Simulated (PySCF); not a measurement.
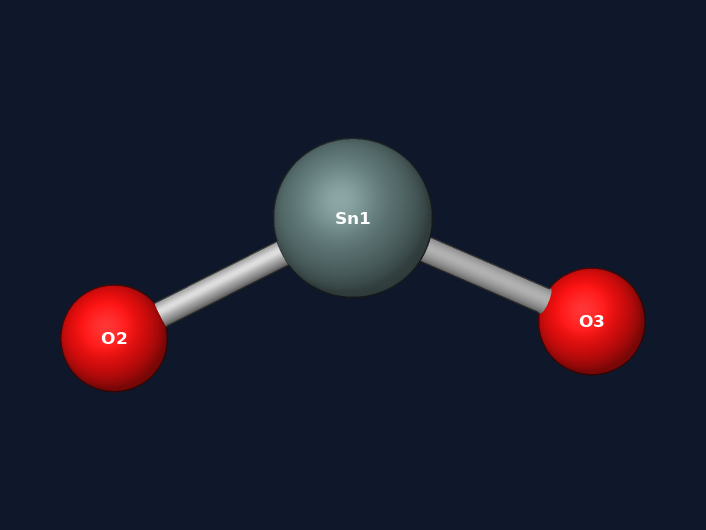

The questions are on atomic polar tensor charges. State: charge −1, doublet. Computed geometry: B3LYP/def2-SVPD with core potentials optimisation. Method: UKS-based B3LYP, Sn def2-SVPD with ECP28, O def2-SVPD; scalar-relativistic core potentials; density fitting (PySCF 2.14.0).

Give the atomic polar tensor charges atom by atom.

```json
{"atom": "Sn1", "value (e)": "0.23"}
{"atom": "O2", "value (e)": "−0.62"}
{"atom": "O3", "value (e)": "−0.62"}
```

Timing: the PySCF run behind this (3 atoms in its input) needed 43 s on 2 threads of Arm Neoverse N1. The host was shared with other jobs.
